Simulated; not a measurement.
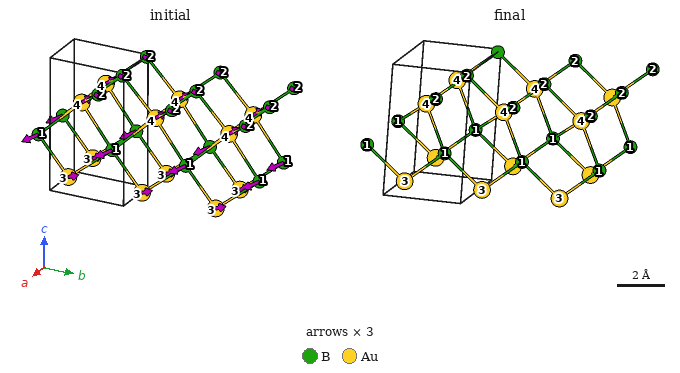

The structure of a crystal of BAu (a generated structure, set up in P1) (coarse preliminary run) before (left) and after (right) a relaxation, at one scale. The purple arrows give the displacements (the part carried along by the change of the cell is left out), magnified 3 times.

The picture is a ball-and-stick view of the cell of the calculation, reduced to other axes, repeated 2 × 3 × 1 with one cell outlined, seen slightly off an axis. Lengths and directions refer to the drawn axes.

These are results of DFT PBE, scalar-relativistic, plane waves, PAW, not measurements. Settings: plane-wave cutoff 420 eV; k-point mesh 9 × 9 × 9; occupations gaussian; smearing width 0.2 eV; no spin polarisation; cell and atoms relaxed; force threshold 0.025 eV/Å; at most 60 steps.

Q: What changed between the two?

A: The run was cut off at its time limit before the relaxation converged, so the last structure is only a point on the way. B1 moves most relative to the cell: 0.28 Å along [0 −3 −1]. By element the largest moves are B 0.28 Å, Au 0.19 Å. Cell: a 3.330 → 3.515 Å (+5.6 %), b 3.338 → 3.482 Å (+4.3 %), c 5.831 → 5.717 Å (−2.0 %), α 105.1° → 95.6°, β 90.4° → 96.7°, γ 119.7° → 126.2°. Volume +2.2 %. Among the contacts that change: B1–Au4 2.474 → 3.282 Å, B2–Au3 2.514 → 3.113 Å, B2–Au3 (another image) 2.485 → 2.266 Å, B1–Au4 (another image) 2.408 → 2.256 Å. Near contacts open: B1–Au4 (2.47 → 3.28 Å). Among the angles between lasting bonds that change: Au3–B1–Au4 177.1° → 153.4°, B1–Au4–B2 174.3° → 154.1°, Au3–B1–Au4 174.6° → 154.6°. The space group stays P1 (No. 1). Over 6 geometry steps the energy falls by 89.5 meV per atom. Largest force component: 0.33 eV/Å at the start, 0.071 eV/Å at the end. The pressure goes from −3.04 to 0.11 GPa. The run took 9.7 min on 1 thread of Arm Neoverse N1 (shared host), peak memory 0.71 GiB.
